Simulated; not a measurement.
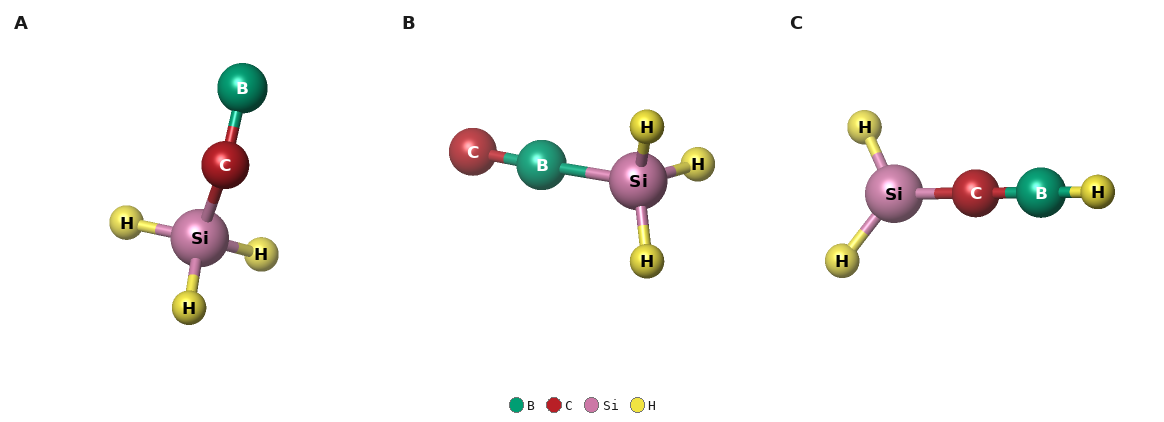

3 stationary structures of one formula. Geometries: PBE0-D4/def2-TZVP. Electronic energies: PBE0-D4/def2-TZVPP, without zero-point energy. No frequency run is at hand to confirm each as a minimum.

Question: Rank them by energy, lowest first.

Answer: C is lowest; A lies 360.0 kJ/mol above it (Cs), B lies 412.7 kJ/mol above it.

Run times: 3 timed runs behind this (PBE0-D4/def2-TZVPP; inputs of 6 atoms) needed 1.6 to 5.5 s of wall time each, on 2 threads of Arm Neoverse V2. The hosts were shared, so the times are rough. The program was a development build.
